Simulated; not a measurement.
# Be4OsPt2: a trial structure relaxed, part 2 of 3

Where does this trial cell of Be4OsPt2 go when cell and atoms are let free?

DFT PBE, scalar-relativistic, plane waves, PAW. Earlier steps stand in the parts before.

### 3 Rough relaxation on the coarse mesh

input.yaml

```yaml
crystal:
  lattice:
    - [3.45535351, 0.0, 0.0]
    - [-1.72767676, 2.99242392, 0.0]
    - [0.0, 0.0, 8.59588471]
  atoms:
    - { symbol: Be, position: [0.33333333, 0.66666667, 0.0] }
    - { symbol: Be, position: [0.66666667, 0.33333333, 0.0] }
    - { symbol: Be, position: [0.0, 0.0, 0.66823007] }
    - { symbol: Be, position: [0.0, 0.0, 0.33176993] }
    - { symbol: Os, position: [0.0, 0.0, 0.5] }
    - { symbol: Pt, position: [0.0, 0.0, 0.89708437] }
    - { symbol: Pt, position: [0.0, 0.0, 0.10291563] }
basis:
  ecutwfc: 420
kpoints:
  mp_grid: { grid: [6, 6, 2] }
hamiltonian:
  xc: pbe
scf:
  occupations: { method: gaussian, width: 0.1 }
  lower_state_search: "off"
output:
  forces: true
  stress: true
  eigenvalues: true
relax:
  adjacent_minimum: "off"
  f_tol: 0.04
  max_steps: 70
  cell: { stress_tol: 0.4 }
```

Started as:

```sh
$ dft run input.yaml --threads 1 --pin off --max-ram 2560MiB --backend cpu --events-out ev --progress --plain --runs-dir out
```

The log of the run:

```text
Warning: RAYON_NUM_THREADS=1 ignored (pool sized by the plan → 1); use --threads N
Engine: dft, x86_64-unknown-linux-gnu
[... 5 set-up lines as earlier in the session ...]
  parameter kappa = 0.804
  parameter beta = 0.06672455060314922
  exchange = pbe_x(kappa = kappa, mu = beta*pi^2/3)
  correlation = pbe_c(beta = beta)
Crystal: 7 atoms, lattice volume = 88.880 Å³
Basis set: ecut = 420 eV, 1739 PW (Γ), exchange–correlation on 48×48×120 points (8 copies of the dense FFT grid, shifted against one another)
Bands: 37, of which v1, the nominal top of the filled ones, is band 30 counted from 1 (29 counted from 0)
Symmetry: 24 space group operations
Space group: P6/mmm (ITA 191), of the structure as read, at distance tolerance 4.5e-5 Å
k-points: 14 of 72
Non-local potential: Be, projectors of the file, l = 0: 2, l = 1: 2, l = 2: 1
Non-local potential: Os, projectors of the file, l = 0: 3, l = 1: 2, l = 2: 2, l = 3: 1
Non-local potential: Pt, projectors of the file, l = 0: 3, l = 1: 2, l = 2: 2, l = 3: 1
PAW form: soft (Blöchl's): semilocal exchange-correlation on the pseudo side does not see the compensation charge
PAW one-centre angular grid: Be, 110 points (default); XC on 64 Gauss nodes
PAW one-centre angular grid: Os, 590 points (default); XC on 64 Gauss nodes
PAW one-centre angular grid: Pt, 590 points (default); XC on 64 Gauss nodes
Initial density: superposition of atomic densities (neutral atoms: chi_scale 0, normalization atom), corrected by the library's trained network
Initial wavefunctions: pseudopotential atomic-orbital guess
Functional: x = pbe(κ = 0.804, μ = 0.2195149727645171), c = pbe(β = 0.06672455060314922)
SCF iter   1: F=—  HF=-36767.083892 eV  |F-HF|=—  |Δ(HF+E_count)|=         —  Δρ=4.84e-2  dr2=1.08e1  ethr=1.77e-3  ⟨swp⟩=8.0  Hψ=2511  notcnv=0  defer=1
preconditioner: auto → Kerker (q_TF=auto, 2.555 Å⁻¹)  [metal: Δε(μ)=0.032 eV  Ē_g=8.010 eV  σ=0.100 eV  W_gap=0.18  n_scr=24 (ndim 8)  ℏωp=23.6 eV  f_vac=0.000  D(μ)=6.22/eV (n_scr^D=50)]
SCF iter   2: F=—  HF=-36766.689990 eV  |F-HF|=—  |Δ(HF+E_count)|=   3.94e-1  Δρ=2.22e-2  dr2=2.51e0  ethr=1.77e-3  ⟨swp⟩=1.9  Hψ=685  notcnv=0  defer=18
SCF iter   3: F=—  HF=-36766.499556 eV  |F-HF|=—  |Δ(HF+E_count)|=   1.90e-1  Δρ=1.34e-2  dr2=9.29e-1  ethr=1.77e-3  ⟨swp⟩=2.2  Hψ=673  notcnv=0  defer=18
SCF iter   4: F=—  HF=-36766.456493 eV  |F-HF|=—  |Δ(HF+E_count)|=   4.31e-2  Δρ=8.08e-3  dr2=3.05e-1  ethr=1.55e-3  ⟨swp⟩=1.2  Hψ=634  notcnv=0  defer=18
SCF iter   5: F=—  HF=-36766.433623 eV  |F-HF|=—  |Δ(HF+E_count)|=   2.29e-2  Δρ=2.61e-3  dr2=3.13e-2  ethr=5.08e-4  ⟨swp⟩=1.0  Hψ=499  notcnv=0  defer=18
SCF iter   6: F=—  HF=-36766.430393 eV  |F-HF|=—  |Δ(HF+E_count)|=   3.23e-3  Δρ=4.41e-4  dr2=1.75e-4  ethr=5.22e-5  ⟨swp⟩=1.1  Hψ=583  notcnv=0  defer=19
SCF iter   7: F=—  HF=-36766.430369 eV  |F-HF|=—  |Δ(HF+E_count)|=   2.44e-5  Δρ=1.53e-4  dr2=3.65e-5  ethr=2.92e-7  ⟨swp⟩=2.1  Hψ=738  notcnv=0  defer=19
SCF iter   8: F=—  HF=-36766.430277 eV  |F-HF|=—  |Δ(HF+E_count)|=   9.14e-5  Δρ=3.98e-5  dr2=3.85e-6  ethr=6.09e-8  ⟨swp⟩=2.0  Hψ=594  notcnv=0  defer=19
SCF iter   9: F=—  HF=-36766.430278 eV  |F-HF|=—  |Δ(HF+E_count)|=   3.41e-7  Δρ=1.76e-5  dr2=9.53e-7  ethr=6.42e-9  ⟨swp⟩=1.1  Hψ=501  notcnv=0  defer=19
SCF iter  10: F=-36766.430278 eV  HF=-36766.430278 eV  |F-HF|=5.59e-9  |Δ(HF+E_count)|=   3.39e-8  Δρ=2.89e-6  dr2=1.15e-8  ethr=1.67e-10  ⟨swp⟩=9.7  Hψ=2087  notcnv=0
SCF 1 converged in 10 iterations: F = -36766.430278 eV  dr2 = 1.15e-8
relax step   1: F+E_penalty+E_count = -36766.43027763 eV  Δ(F+E_penalty+E_count) = +0.000e0 eV  max|allowed force component| = 6.447e1 eV/Å  Δτ_max = 0.0000 Å  P = +145.531 GPa  Ω = 88.880 Å³  (10 SCF iters, dr2 threshold 1.00e-7 eV, accepted)
Crystal: 7 atoms, lattice volume = 92.674 Å³
Basis set: ecut = 420 eV, 1799 PW (Γ), exchange–correlation on 48×48×120 points (8 copies of the dense FFT grid, shifted against one another)
Initial density: handed on by an earlier stage of this run
Initial wavefunctions: those handed on with the density
SCF iter   1: F=—  HF=-36785.515979 eV  |F-HF|=—  |Δ(HF+E_count)|=         —  Δρ=4.25e-2  dr2=2.43e0  ethr=3.10e-3  ⟨swp⟩=6.6  Hψ=2125  notcnv=0
preconditioner: auto → Resta (q_TF=auto, 2.538 Å⁻¹)  ε∞=10.8  [insulator: Δε(μ)=0.167 eV  Ē_g=7.383 eV  σ=0.100 eV  W_gap=0.61  n_scr=36 (ndim 8)  ℏωp=23.1 eV  f_vac=0.000  D(μ)=2.73/eV (n_scr^D=24)  ε∞_Penn≈10.8]
SCF iter   2: F=—  HF=-36785.348894 eV  |F-HF|=—  |Δ(HF+E_count)|=   1.67e-1  Δρ=2.25e-2  dr2=6.80e-1  ethr=3.10e-3  ⟨swp⟩=1.0  Hψ=630  notcnv=0
SCF iter   3: F=—  HF=-36785.271891 eV  |F-HF|=—  |Δ(HF+E_count)|=   7.70e-2  Δρ=2.80e-3  dr2=1.85e-2  ethr=1.13e-3  ⟨swp⟩=2.1  Hψ=620  notcnv=0  defer=18
SCF iter   4: F=—  HF=-36785.269449 eV  |F-HF|=—  |Δ(HF+E_count)|=   2.44e-3  Δρ=1.03e-3  dr2=2.28e-3  ethr=3.09e-5  ⟨swp⟩=2.1  Hψ=718  notcnv=0  defer=29
SCF iter   5: F=—  HF=-36785.269211 eV  |F-HF|=—  |Δ(HF+E_count)|=   2.38e-4  Δρ=2.16e-4  dr2=7.04e-5  ethr=3.80e-6  ⟨swp⟩=2.1  Hψ=611  notcnv=0  defer=29
SCF iter   6: F=—  HF=-36785.269230 eV  |F-HF|=—  |Δ(HF+E_count)|=   1.93e-5  Δρ=6.56e-5  dr2=4.87e-6  ethr=1.17e-7  ⟨swp⟩=2.0  Hψ=734  notcnv=0  defer=29
SCF iter   7: F=-36785.269231 eV  HF=-36785.269231 eV  |F-HF|=4.63e-8  |Δ(HF+E_count)|=   5.15e-7  Δρ=1.52e-5  dr2=2.92e-7  ethr=1.17e-9  ⟨swp⟩=10.1  Hψ=2159  notcnv=0
SCF 2 converged in 7 iterations: F = -36785.269231 eV  dr2 = 2.92e-7
relax step   2: F+E_penalty+E_count = -36785.26923085 eV  Δ(F+E_penalty+E_count) = -1.884e1 eV  max|allowed force component| = 1.064e1 eV/Å  Δτ_max = 0.1938 Å  P = +62.795 GPa  Ω = 92.674 Å³  energy of the carried Pulay correction = -2.140e-3 eV  (7 SCF iters, dr2 threshold 7.00e-7 eV, accepted)
Crystal: 7 atoms, lattice volume = 96.437 Å³
Basis set: ecut = 420 eV, 1879 PW (Γ), exchange–correlation on 48×48×120 points (8 copies of the dense FFT grid, shifted against one another)
SCF iter   1: F=—  HF=-36790.448491 eV  |F-HF|=—  |Δ(HF+E_count)|=         —  Δρ=2.63e-2  dr2=2.63e0  ethr=3.10e-3  ⟨swp⟩=6.1  Hψ=1967  notcnv=0  defer=1
preconditioner: auto → Resta (q_TF=auto, 2.521 Å⁻¹)  ε∞=11.2  [insulator: Δε(μ)=0.281 eV  Ē_g=7.097 eV  σ=0.100 eV  W_gap=0.95  n_scr=36 (ndim 8)  ℏωp=22.7 eV  f_vac=0.000  D(μ)=0.45/eV (n_scr^D=2)  ε∞_Penn≈11.2]
SCF iter   2: F=—  HF=-36790.251167 eV  |F-HF|=—  |Δ(HF+E_count)|=   1.97e-1  Δρ=1.21e-2  dr2=4.34e-1  ethr=3.10e-3  ⟨swp⟩=1.0  Hψ=630  notcnv=0  defer=1
preconditioner: auto → Kerker (q_TF=auto, 2.521 Å⁻¹)  [metal: Δε(μ)=0.072 eV  Ē_g=7.024 eV  σ=0.100 eV  W_gap=0.36  n_scr=36 (ndim 8)  ℏωp=22.7 eV  f_vac=0.000  D(μ)=3.77/eV (n_scr^D=36)]
SCF iter   3: F=—  HF=-36790.189655 eV  |F-HF|=—  |Δ(HF+E_count)|=   6.15e-2  Δρ=4.03e-3  dr2=2.12e-2  ethr=7.23e-4  ⟨swp⟩=2.0  Hψ=616  notcnv=0  defer=26
SCF iter   4: F=—  HF=-36790.183854 eV  |F-HF|=—  |Δ(HF+E_count)|=   5.80e-3  Δρ=2.81e-3  dr2=2.52e-2  ethr=3.54e-5  ⟨swp⟩=2.0  Hψ=918  notcnv=0  defer=27
SCF iter   5: F=—  HF=-36790.182412 eV  |F-HF|=—  |Δ(HF+E_count)|=   1.44e-3  Δρ=6.64e-4  dr2=1.57e-3  ethr=3.54e-5  ⟨swp⟩=1.4  Hψ=500  notcnv=0  defer=27
SCF iter   6: F=—  HF=-36790.182314 eV  |F-HF|=—  |Δ(HF+E_count)|=   9.80e-5  Δρ=1.75e-4  dr2=1.50e-4  ethr=2.62e-6  ⟨swp⟩=1.1  Hψ=493  notcnv=0  defer=27
SCF iter   7: F=—  HF=-36790.182307 eV  |F-HF|=—  |Δ(HF+E_count)|=   7.13e-6  Δρ=4.55e-5  dr2=9.40e-6  ethr=2.51e-7  ⟨swp⟩=1.7  Hψ=523  notcnv=0  defer=27
SCF iter   8: F=—  HF=-36790.182307 eV  |F-HF|=—  |Δ(HF+E_count)|=   2.49e-7  Δρ=1.49e-5  dr2=1.08e-6  ethr=1.57e-8  ⟨swp⟩=1.7  Hψ=555  notcnv=0  defer=27
SCF iter   9: F=-36790.182307 eV  HF=-36790.182307 eV  |F-HF|=1.73e-8  |Δ(HF+E_count)|=   7.41e-8  Δρ=3.85e-6  dr2=3.22e-8  ethr=1.17e-9  ⟨swp⟩=9.4  Hψ=1884  notcnv=0
SCF 3 converged in 9 iterations: F = -36790.182307 eV  dr2 = 3.22e-8
relax step   3: F+E_penalty+E_count = -36790.18230675 eV  Δ(F+E_penalty+E_count) = -4.913e0 eV  max|allowed force component| = 3.379e0 eV/Å  Δτ_max = 0.0561 Å  P = +39.926 GPa  Ω = 96.437 Å³  energy of the carried Pulay correction = -4.178e-3 eV  (9 SCF iters, dr2 threshold 7.00e-7 eV, accepted)
[... from here on, the SCF cycles and remarks between the steps are left out ...]
relax step   4: F+E_penalty+E_count = -36793.17294498 eV  Δ(F+E_penalty+E_count) = -2.991e0 eV  max|allowed force component| = 1.430e0 eV/Å  Δτ_max = 0.0193 Å  P = +23.997 GPa  Ω = 99.544 Å³  energy of the carried Pulay correction = -5.799e-3 eV  (8 SCF iters, dr2 threshold 7.00e-7 eV, accepted)
relax step   5: F+E_penalty+E_count = -36795.12828645 eV  Δ(F+E_penalty+E_count) = -1.955e0 eV  max|allowed force component| = 6.765e-1 eV/Å  Δτ_max = 0.0090 Å  P = +12.548 GPa  Ω = 101.446 Å³  energy of the carried Pulay correction = -6.765e-3 eV  (7 SCF iters, dr2 threshold 7.00e-7 eV, accepted)
relax step   6: F+E_penalty+E_count = -36796.42487959 eV  Δ(F+E_penalty+E_count) = -1.297e0 eV  max|allowed force component| = 4.221e-1 eV/Å  Δτ_max = 0.0030 Å  P = +4.509 GPa  Ω = 101.259 Å³  energy of the carried Pulay correction = -6.670e-3 eV  (7 SCF iters, dr2 threshold 7.00e-7 eV, accepted)
relax step   7: F+E_penalty+E_count = -36797.24119261 eV  Δ(F+E_penalty+E_count) = -8.163e-1 eV  max|allowed force component| = 4.934e-1 eV/Å  Δτ_max = 0.0070 Å  P = +0.858 GPa  Ω = 97.416 Å³  energy of the carried Pulay correction = -4.694e-3 eV  (6 SCF iters, dr2 threshold 7.00e-7 eV, accepted)
relax step   8: F+E_penalty+E_count = -36797.38854515 eV  Δ(F+E_penalty+E_count) = -1.474e-1 eV  max|allowed force component| = 2.654e-1 eV/Å  Δτ_max = 0.0203 Å  P = +1.494 GPa  Ω = 92.771 Å³  energy of the carried Pulay correction = -2.194e-3 eV  (7 SCF iters, dr2 threshold 7.00e-7 eV, accepted)
relax step   9: F+E_penalty+E_count = -36797.39214508 eV  Δ(F+E_penalty+E_count) = -3.600e-3 eV  max|allowed force component| = 2.692e-1 eV/Å  Δτ_max = 0.0111 Å  P = -1.842 GPa  Ω = 94.811 Å³  energy of the carried Pulay correction = -3.307e-3 eV  (7 SCF iters, dr2 threshold 7.00e-7 eV, accepted)
relax step  10: F+E_penalty+E_count = -36797.39955382 eV  Δ(F+E_penalty+E_count) = -7.409e-3 eV  max|allowed force component| = 8.233e-2 eV/Å  Δτ_max = 0.0061 Å  P = +0.162 GPa  Ω = 93.938 Å³  energy of the carried Pulay correction = -2.834e-3 eV  (6 SCF iters, dr2 threshold 7.00e-7 eV, accepted)
relax step  11: F+E_penalty+E_count = -36797.39992949 eV  Δ(F+E_penalty+E_count) = -3.757e-4 eV  max|allowed force component| = 7.927e-3 eV/Å  Δτ_max = 0.0035 Å  P = +0.022 GPa  Ω = 94.013 Å³  energy of the carried Pulay correction = -2.875e-3 eV  (6 SCF iters, dr2 threshold 4.24e-7 eV, accepted)
relax step  12: F+E_penalty+E_count = -36797.81590211 eV  Δ(F+E_penalty+E_count) = -4.160e-1 eV  max|allowed force component| = 1.177e-1 eV/Å  Δτ_max = 0.0000 Å  P = +5.206 GPa  Ω = 94.013 Å³  stress off target by 1.45e1 GPa  SCF on the basis re-selected at this cell (its energy is not comparable with the rows above)  (7 SCF iters)
relax step  13: F+E_penalty+E_count = -36797.93942753 eV  Δ(F+E_penalty+E_count) = -1.235e-1 eV  max|allowed force component| = 9.137e-2 eV/Å  Δτ_max = 0.0050 Å  P = +1.943 GPa  Ω = 95.163 Å³  energy of the carried Pulay correction = -4.263e-4 eV  (7 SCF iters, dr2 threshold 7.00e-7 eV, accepted)
relax step  14: F+E_penalty+E_count = -36797.95455488 eV  Δ(F+E_penalty+E_count) = -1.513e-2 eV  max|allowed force component| = 5.052e-2 eV/Å  Δτ_max = 0.0081 Å  P = -0.680 GPa  Ω = 96.783 Å³  energy of the carried Pulay correction = -1.023e-3 eV  (7 SCF iters, dr2 threshold 7.00e-7 eV, accepted)
relax step  15: F+E_penalty+E_count = -36797.95629460 eV  Δ(F+E_penalty+E_count) = -1.740e-3 eV  max|allowed force component| = 2.215e-2 eV/Å  Δτ_max = 0.0026 Å  P = -0.007 GPa  Ω = 96.246 Å³  energy of the carried Pulay correction = -8.259e-4 eV  (6 SCF iters, dr2 threshold 7.00e-7 eV, accepted)
iter 1 solved again at ethr=4.43e-6 eV; its pass at ethr=3.10e-3 eV (dr2=2.66e-3 eV) is discarded
SCF iter   1: F=—  HF=-36797.956988 eV  |F-HF|=—  |Δ(HF+E_count)|=         —  Δρ=1.77e-4  dr2=1.53e-6  ethr=4.43e-6  ⟨swp⟩=2.6  Hψ=3162  notcnv=0
eigensolver tolerance schedule: the retry pair's looser diagonalisation over-reported the residual by 1735.44 of it (diagonalisation noise at an unbounded share of the residual, at the tolerance the schedule requests for it); recorded, not acted on — ethr = c·dr2/N_el stays at c = 1.0e-1
preconditioner: auto → Kerker (q_TF=auto, 2.522 Å⁻¹)  [metal: Δε(μ)=0.004 eV  Ē_g=6.537 eV  σ=0.100 eV  W_gap=0.02  n_scr=26 (ndim 8)  ℏωp=22.7 eV  f_vac=0.000  D(μ)=3.82/eV (n_scr^D=38)]
SCF iter   2: F=—  HF=-36797.957003 eV  |F-HF|=—  |Δ(HF+E_count)|=   1.53e-5  Δρ=8.92e-5  dr2=3.69e-7  ethr=2.55e-9  ⟨swp⟩=2.7  Hψ=1009  notcnv=0
SCF iter   3: F=—  HF=-36797.957031 eV  |F-HF|=—  |Δ(HF+E_count)|=   2.73e-5  Δρ=5.41e-6  dr2=2.84e-8  ethr=6.14e-10  ⟨swp⟩=2.0  Hψ=863  notcnv=0
SCF iter   4: F=—  HF=-36797.957031 eV  |F-HF|=—  |Δ(HF+E_count)|=   4.77e-8  Δρ=2.08e-6  dr2=1.40e-8  ethr=4.73e-11  ⟨swp⟩=1.0  Hψ=518  notcnv=0
iter 5 did not close the SCF: its close was put off for the readings that it lacked (scf_convergence_deferred on its scf_iter line)
SCF iter   5: F=-36797.957031 eV  HF=-36797.957031 eV  |F-HF|=2.03e-9  |Δ(HF+E_count)|=  1.60e-10  Δρ=5.97e-7  dr2=2.26e-9  ethr=2.34e-11  ⟨swp⟩=1.0  Hψ=518  notcnv=0
SCF iter   6: F=-36797.957031 eV  HF=-36797.957031 eV  |F-HF|=3.93e-10  |Δ(HF+E_count)|=  8.00e-11  Δρ=2.01e-7  dr2=4.14e-10  ethr=3.76e-12  ⟨swp⟩=2.1  Hψ=1349  notcnv=0
SCF 16 converged in 6 iterations: F = -36797.957031 eV  dr2 = 4.14e-10
relax step  16: F+E_penalty+E_count = -36797.95703059 eV  Δ(F+E_penalty+E_count) = -7.360e-4 eV  max|allowed force component| = 2.225e-2 eV/Å  Δτ_max = 0.0000 Å  P = -0.019 GPa  Ω = 96.246 Å³  stress off target by 1.09e-1 GPa  SCF on the basis re-selected at this cell (its energy is not comparable with the rows above)  (6 SCF iters)
basis re-selected at this cell: Δ(F+E_penalty+E_count) = -7.360e-4 eV, ΔP = -0.012 GPa vs the last step (what re-selecting the basis moved, of the pressure what is left beyond the Pulay correction that the steps carried, after the strain that the cell walked since its last selection, with what the two solves' SCF thresholds leave and, on support functions, any second-order correction that the steps lacked; it is no measure of the basis error at this ecutwfc). This SCF's stress stands 1.09e-1 GPa from its target on what of the cell is left free (relax.cell.stress_tol is 4.00e-1 GPa) and its largest allowed force component is 2.22e-2 eV/Å (relax.f_tol is 4.00e-2 eV/Å): within both
SCF converged after 6 iterations
Free energy (F): -36797.957031 eV
Harris-Foulkes:  -36797.957031 eV  (|F-HF|=3.93e-10)
Internal energy: -36797.937948 eV  (E = F + TS)
E sigma→0 (E₀):  -36797.947489 eV
Entropy (-TS):   -0.019083 eV (-2.726 meV/atom)
Fermi energy:    12.967806 eV
--- Per-component energies (eV) ---
  E_band       = -850.383383
  E_kinetic    = 1917.832170
  E_local      = -8103.457148  (includes V_loc(G=0)·N_el)
  E_nonlocal   = 415.800173
  E_hartree    = 3340.226133
  E_xc         = -866.054934
  E_vxc        = -968.276003  (∫ρ·V_xc dr)
  E_paw        = -28158.141629  (= ΣΔE_a)
  E_vpaw       = -792.736525  (= ΣTr[D̂ρ^β])
  E_aug_tail   = 0.000352  (compensation charges beyond the density's cutoff)
  E_ewald      = -5344.143065
  E_smearing   = -0.019083  (= −TS)
  E_closure    = 0.000000  (closes the sum)
  Σ components = -36797.957031   (vs F -36797.957031, Δ=0.00e0)
--- Forces (eV/Å), atoms counted from 1 ---
  atom   1  Be    -0.00000000     0.00000000     0.00000000
  atom   2  Be     0.00000000    -0.00000000    -0.00000000
  atom   3  Be     0.00000000     0.00000000    -0.00037693
  atom   4  Be    -0.00000000    -0.00000000     0.00037693
  atom   5  Os     0.00000000     0.00000000     0.00000000
  atom   6  Pt     0.00000000     0.00000000    -0.02224966
  atom   7  Pt    -0.00000000    -0.00000000     0.02224966
  max |Σ_I F_I| component: 9.25e-18 eV/Å
--- Stress (GPa, compression-positive) ---
       -0.083506       0.000000       0.000000
       -0.000000      -0.083506      -0.000000
        0.000000      -0.000000       0.109424
  P = ⅓ Tr σ = -0.0192 GPa (-0.192 kbar)
--- Band table (eV; the first three rows and the last of 14) ---
  k-point 0: bands = ["-86.3976", "-86.3951", "-72.3865", "-40.8711", "-40.7982", "-40.4913", "-40.4913", "-40.4845", "-40.4845", "-31.8192", "-31.6984", "-31.6984", "1.6694", "4.2493", "5.9960", "6.7713", "7.3429", "8.0125", "8.0125", "8.7345", "8.7345", "8.7778", "8.8330", "8.8330", "9.7913", "9.9996", "9.9996", "10.5228", "12.0768", "12.0768", "13.1294", "13.1294", "13.8226", "16.7300", "16.7300", "18.2953", "20.5152"]
  k-point 1: bands = ["-86.3976", "-86.3951", "-72.3865", "-40.8711", "-40.7982", "-40.4913", "-40.4913", "-40.4845", "-40.4845", "-31.8192", "-31.6984", "-31.6984", "1.6705", "4.2286", "6.0443", "6.7250", "7.6972", "8.0125", "8.0125", "8.2105", "8.7342", "8.7342", "8.8330", "8.8330", "9.5091", "10.0007", "10.0007", "11.6047", "12.0768", "12.0768", "12.9912", "13.1267", "13.1267", "16.7299", "16.7299", "19.2284", "20.7557"]
  k-point 2: bands = ["-86.3966", "-86.3941", "-72.3840", "-40.8680", "-40.7950", "-40.5185", "-40.5117", "-40.4983", "-40.4914", "-31.8131", "-31.7475", "-31.7107", "2.1232", "4.9857", "6.4266", "7.0242", "7.2727", "7.5290", "7.8797", "8.3588", "8.4599", "9.0124", "9.2917", "9.4267", "9.6733", "9.9010", "10.2903", "10.5039", "11.7281", "12.6221", "12.9692", "12.9980", "14.9676", "16.2141", "16.3806", "17.6314", "19.9185"]
  k-point 13: bands = ["-86.3928", "-86.3903", "-72.3754", "-40.8568", "-40.7838", "-40.5681", "-40.5681", "-40.5609", "-40.5609", "-31.8357", "-31.8357", "-31.7916", "5.0350", "5.1947", "5.1947", "7.8219", "7.8219", "8.5551", "8.5551", "8.7590", "8.7590", "9.2848", "9.7444", "10.2755", "10.7271", "10.7271", "11.3869", "11.3869", "13.4437", "13.5113", "13.5113", "13.7202", "14.4714", "14.4714", "16.0406", "16.4810", "16.8373"]
--- Relaxed structure (14 steps of the walk, 14 accepted, 2 SCFs on fresh bases) ---
  F+E_penalty+E_count = -36797.95703059 eV   max|allowed force component| = 2.225e-2 eV/Å   (the final SCF, on the basis selected at the relaxed cell)
  cell:  # Å, volume = 96.2459 Å³
    - [3.086432261019788, 2.5785386426481763e-9, -1.789419458297888e-33]
    - [-1.5432161327429739, 2.6729287438137104, 1.4979946849475073e-33]
    - [-5.9353862804662725e-33, -3.988562191646342e-33, 11.66643637822981]
  atoms:
    - { symbol: Be, position: [0.33333333333333337, 0.6666666666666667, -9.009312587720031e-20] }
    - { symbol: Be, position: [0.6666666666666667, 0.3333333333333333, -9.00931258772003e-20] }
    - { symbol: Be, position: [-1.7142531663267156e-33, -1.4500797686833787e-34, 0.6826137694389528] }
    - { symbol: Be, position: [-1.5050447582091537e-33, -1.0746452851328199e-34, 0.3173862305610473] }
    - { symbol: Os, position: [-3.981583746050682e-33, -1.7044198503154738e-34, 0.5] }
    - { symbol: Pt, position: [5.559602375986172e-33, 1.3388620539432325e-34, 0.8739193990538435] }
    - { symbol: Pt, position: [4.966209728542147e-33, -1.610980326944094e-34, 0.1260806009461565] }
```

Wall time 26 s (1 thread of Intel Xeon Platinum 8488C (Sapphire Rapids), shared host); peak memory 0.46 GiB.

The steps of the relaxation:

```
step  E - E(step 1) (eV/cell)  largest force component (eV/Å)  pressure (GPa)  volume (Å³)
   1                   0.0000                         64.4726          145.53        88.88
   2                 -18.8390                         10.6428           62.80        92.67
   3                 -23.7520                          3.3787           39.93        96.44
   4                 -26.7427                          1.4300           24.00        99.54
   5                 -28.6980                          0.6765           12.55       101.45
   6                 -29.9946                          0.4221            4.51       101.26
   7                 -30.8109                          0.4934            0.86        97.42
   8                 -30.9583                          0.2654            1.49        92.77
   9                 -30.9619                          0.2692           -1.84        94.81
  10                 -30.9693                          0.0823            0.16        93.94
  11                 -30.9697                          0.0079            0.02        94.01
  12                 -31.3856                          0.1177            5.21        94.01
  13                 -31.5091                          0.0914            1.94        95.16
  14                 -31.5243                          0.0505           -0.68        96.78
  15                 -31.5260                          0.0221           -0.01        96.25
  16                 -31.5268                          0.0222           -0.02        96.25
```

Step 1 is the start. Steps 12, 16 each repeat the geometry before them on a plane-wave basis chosen anew, so the energy can jump there without any move.

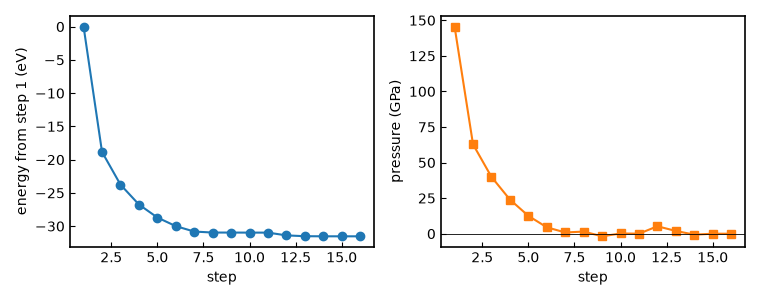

Energy and pressure along the relaxation.

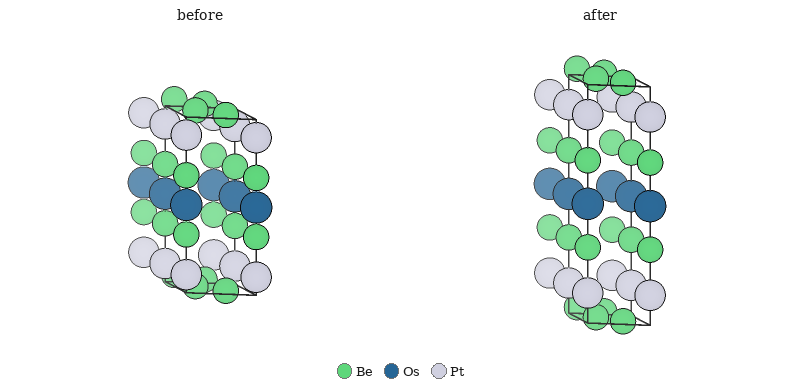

Before and after, at one scale.

|  | before | after | change |
| --- | --- | --- | --- |
| a (Å) | 3.455 | 3.086 | -10.7 % |
| b (Å) | 3.455 | 3.086 | -10.7 % |
| c (Å) | 8.596 | 11.666 | +35.7 % |
| volume (Å³/atom) | 12.70 | 13.75 | +8.3 % |
| shortest distance (Å) | 1.446 | 1.782 | +23.2 % |
| space group (0.01 Å) | P6/mmm | P6/mmm | same |

The run keeps the 24 symmetry operations of the start, so it could not have lowered the symmetry.

(Part 2 of 3 ends here.)
